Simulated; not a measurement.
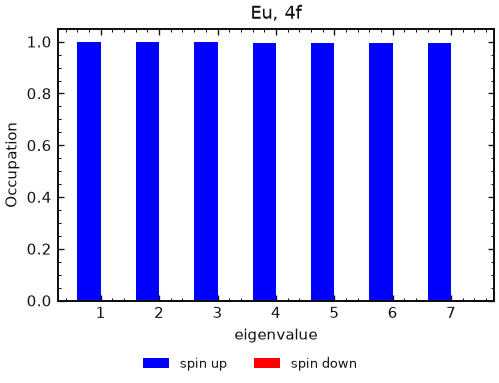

Eigenvalues of the local occupation matrix of the f shell (Löwdin-orthogonalised atomic projectors).

System: EuS, space group Fm-3m (No. 225), 2 atoms in the cell.

```xyz
2
Lattice="0.0000 2.9785 2.9785 2.9785 0.0000 2.9785 2.9785 2.9785 0.0000" Properties=species:S:1:pos:R:3 pbc="T T T"
Eu    2.9785    2.9785    2.9785
S     0.0000    0.0000    0.0000
```

Level of theory: DFT PBE+U, scalar-relativistic, plane waves, PAW, Ueff = 6 eV on Eu f, spin-polarised, 6×6×6 k mesh, 420 eV cutoff, Gaussian smearing of 0.1 eV.

Question: What configuration do these occupations show?

Answer: Counting eigenvalues over 0.6 as filled, Eu has 7 filled f states (f⁷), 7 up and 0 down; the eigenvalues sum to 7.0.

The run may have settled in a state above the lowest, so this need not be the ground state. The k mesh is coarse for this system. Spin-orbit coupling is left out, which matters for Eu. Open shells can settle in several states, and this one need not be the lowest.

A run of the PBE+U single point behind this (2 atoms in its input) took 4.6 s (wall time) on 2 threads of Arm Neoverse V1, with a peak memory of 0.37 GiB. The host was shared, and the program was a development build.
